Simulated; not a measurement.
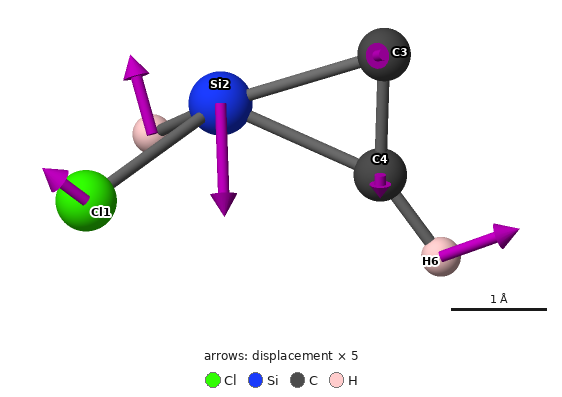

A relaxation of C$_{2}$H$_{2}$ClSi (charge −1). The starting structure is drawn; purple arrows show the displacements, magnified 5 times. The two geometries are superimposed by the best rigid fit.

Style: ball-and-stick. Shown from a free direction.

The run was meant to prepare an end point of a later path (hydrogen shift) calculation, from a guessed geometry; whether the relaxed structure still is that end point isn't judged here.

Method: RKS B3LYP-D4/def2-SVP.

Input file:
```yaml
crystal:
  periodic: [false, false, false]
  atoms:
    - { symbol: Cl, position_ang: [-1.05999, -0.98503, -1.91571] }
    - { symbol: Si, position_ang: [-0.0246, 0.50855, -0.63918] }
    - { symbol: C, position_ang: [-0.7242, 0.94545, 1.07292] }
    - { symbol: C, position_ang: [0.08888, -0.12649, 1.09393] }
    - { symbol: H, position_ang: [1.22852, 0.51511, -1.39271] }
    - { symbol: H, position_ang: [0.4914, -0.85759, 1.78074] }
total_charge: -1
basis:
  gaussian: { orbitals: def2-SVP }
hamiltonian:
  xc: b3lyp
  dispersion: d4
relax:
  f_tol: 0.02
  max_steps: 50
```

Launched with:
```bash
dft run input.yaml --threads 1 --pin off --max-ram 2048MiB --backend cpu --events-out ev --progress --plain --runs-dir out
```

### What did the optimiser do to the structure, and how much energy did it gain?

After 10 accepted moves (11 points after the start) the energy has fallen by 4.32 kcal/mol. The largest force component goes from 1.6 to 0.011 eV/Å. The line search rejected the trial step at point 9 of the run, counted from 0. The atom that moves furthest after the best rigid fit is Si2 (0.24 Å). By element the largest moves are Si 0.24 Å, H 0.18 Å, Cl 0.12 Å, C 0.08 Å. Near-neighbour distances that change, for instance: Si2–C4 1.849 → 1.769 Å, Cl1–Si2 2.221 → 2.174 Å, Si2–H5 1.462 → 1.495 Å, C3–C4 1.346 → 1.370 Å. Bond angles that change, for instance: Cl1–Si2–C4 109.7° → 120.7°, C3–Si2–H5 141.1° → 131.8°, C4–Si2–H5 115.6° → 124.5°. The run took 20 s on 1 thread of Intel(R) Xeon(R) 6975P-C (Granite Rapids) (shared host), peak memory 0.16 GiB.

Limits of the set-up: the basis has no diffuse functions, which an anion needs.
